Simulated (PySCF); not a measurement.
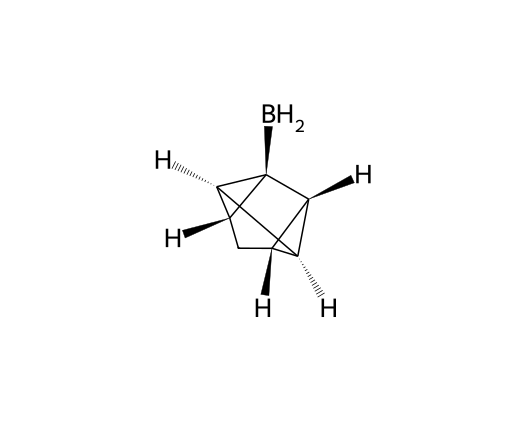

Computed geometry: GFN2-xTB optimisation. No frequency run is at hand to confirm it as a minimum. Method: CAM-B3LYP/def2-SVPD, gas phase (PySCF 2.14.0). Excitations: vertical, linear response.

Predict the main results.

The species is C₇H₉B (`B[C@@]12[C@H]3[C@H]4C[C@@H]1[C@@H]2[C@H]43`).
- dipole moment: 1.57 D
- HOMO energy (Kohn–Sham orbital): −7.99 eV
- LUMO energy (Kohn–Sham orbital): 0.01 eV
- HOMO–LUMO gap: 8.01 eV
- mean static polarisability: 82.6 bohr³
- lowest vertical singlet excitation: 5.01 eV
- its oscillator strength: 0.097

The geometry is semi-empirical. Around B such bond lengths and angles can be off by a tenth of an ångström or more and by several degrees, and values that hang on the shape move with them.

The TDDFT CAM-B3LYP/def2-SVPD run behind this (17 atoms in its input) took 36 s (wall time) on one thread (processor not recorded).
